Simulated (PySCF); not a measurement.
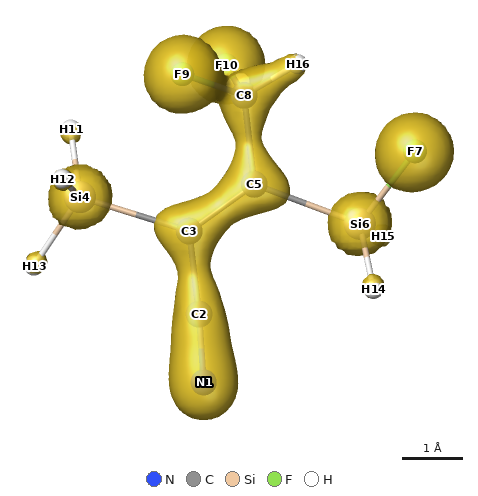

Figure. C4H6F3NSi2 (SMILES N#C/C([SiH3])=C(\[SiH2]F)C(F)F). Isosurface of the total electron density at 1.5 e/Å³ (yellow), seen across its widest extent.

Geometry: GFN2-xTB.

Computed with PBE0/pcSseg-1, SCF density, gas phase, non-relativistic (PySCF).

| atom | x (Å) | y (Å) | z (Å) |
| --- | --- | --- | --- |
| N | 0.4516 | 3.1648 | -0.1623 |
| C | 0.4837 | 2.0173 | -0.1298 |
| C | 0.5926 | 0.6183 | -0.1040 |
| Si | 2.3644 | -0.0379 | -0.4349 |
| C | -0.5082 | -0.1155 | 0.1304 |
| Si | -2.2310 | 0.6301 | 0.3740 |
| F | -3.0884 | -0.5548 | 1.0555 |
| C | -0.4028 | -1.6129 | 0.1352 |
| F | 0.7572 | -2.0420 | 0.7022 |
| F | -0.3862 | -2.0928 | -1.1392 |
| H | 2.2696 | -1.1464 | -1.3763 |
| H | 2.9284 | -0.3968 | 0.8629 |
| H | 3.0783 | 1.0887 | -1.0381 |
| H | -2.2064 | 1.7016 | 1.3500 |
| H | -2.8797 | 0.8931 | -0.8987 |
| H | -1.2306 | -2.1059 | 0.6618 |

**Which contacts does the surface bridge?**

At this value the surface falls into nine separate pieces. It bridges the sampled C–N (1.15 Å), C–C (1.34 Å) and C–F (1.36 Å) contacts, where the density stays above the isovalue. It is pinched off along the sampled Si–F (1.61 Å) contacts. On the grid the lowest density along these lines, outside the cores, is 3.3 e/Å³ (C–N, 1.15 Å), 2.2 e/Å³ (C–C, 1.34 Å), 1.8 e/Å³ (C–F, 1.36 Å) and 0.89 e/Å³ (Si–F, 1.61 Å).

Time and hardware: the PBE0/pcSseg-1 NMR shielding run behind this (16 atoms in its input) took 87 s (wall time) on one thread of Arm Neoverse N1, with a peak memory of 0.95 GiB. The host was shared with other jobs.
